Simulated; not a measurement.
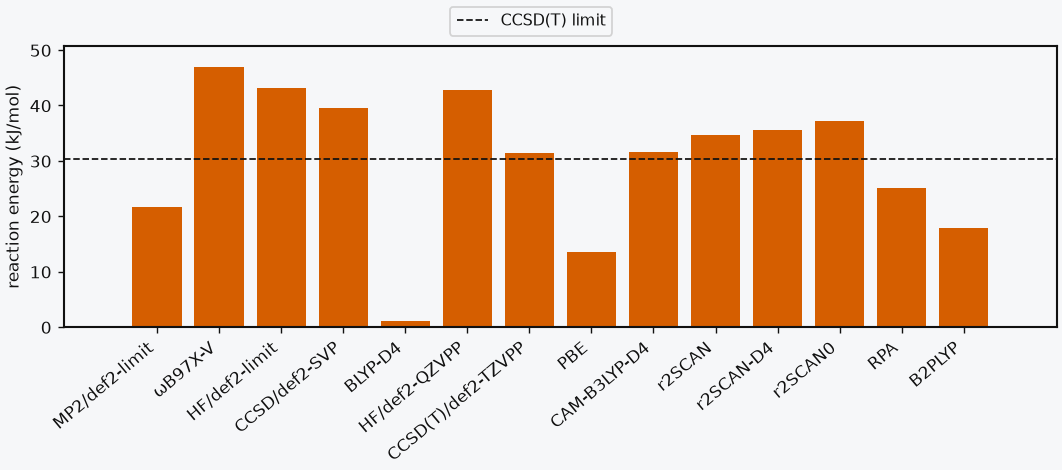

Electronic reaction energy of SnNH₄OF ([NH2][SnH]([OH])[F]) → HF (F) + SnNH₃O ([NH2][Sn][OH]) [singlet] (SMILES in brackets) at several levels (functionals in def2-TZVPP unless a basis is named), isolated molecules at PBE0-D4 triple-zeta geometries, minima by their frequencies, no zero-point or thermal terms. The line is frozen-core CCSD(T) at the basis limit (MP2 extrapolated from triple and quadruple zeta, plus CCSD(T) less MP2 in a smaller set). RPA and B2PLYP hold a correlation term that converges slowly with the basis, so part of the distance to the limit is basis error. No dispersion term is added to PBE, r2SCAN, r2SCAN0 and B2PLYP. The distance of CCSD/def2-SVP and CCSD(T)/def2-TZVPP to the limit includes basis error. Core potentials past Kr.

Q: Which level comes closest to the line (CCSD(T) limit), and which misses most?

A: Closest CCSD(T)/def2-TZVPP (31.4 kJ/mol), against 30.2 kJ/mol; farthest BLYP-D4 (1.0 kJ/mol).

Q: Give the values.

A:
```tsv
level	kJ/mol	less CCSD(T) limit
MP2/def2-limit	21.6	−8.7
ωB97X-V	46.9	16.7
HF/def2-limit	43.1	12.8
CCSD/def2-SVP	39.6	9.3
BLYP-D4	1.0	−29.2
HF/def2-QZVPP	42.8	12.5
CCSD(T)/def2-TZVPP	31.4	1.2
PBE	13.5	−16.7
CAM-B3LYP-D4	31.6	1.4
r2SCAN	34.6	4.4
r2SCAN-D4	35.5	5.3
r2SCAN0	37.2	6.9
RPA	25.1	−5.2
B2PLYP	17.9	−12.3
CCSD(T) limit	30.2	0.0
```

Caveats: outer-core shells are correlated without core-valence functions, which makes the correlated values less sure; spin-orbit coupling is left out, and with Sn it can shift these values.
